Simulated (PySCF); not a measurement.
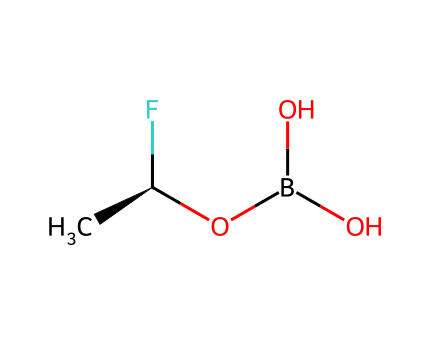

Computed geometry: GFN2-xTB optimisation. No frequency run is at hand to confirm it as a minimum. Properties computed with B3LYP/def2-SVPD, gas phase (PySCF 2.14.0). Excitations: vertical, linear response.

> Give the lowest vertical singlet excitation at this level.

7.82 eV.

> What is the mean static polarisability?

52.4 bohr³.

> Give the brightest of the 8 lowest singlets at this level.

8.88 eV.

> What is the HOMO–LUMO gap?

8.63 eV.

The geometry is semi-empirical. Around B such bond lengths and angles can be off by a tenth of an ångström or more and by several degrees, and values that hang on the shape move with them.

Time and hardware: the TDDFT B3LYP/def2-SVPD run behind this (13 atoms in its input) needed 23 s of wall time on one thread (processor not recorded).
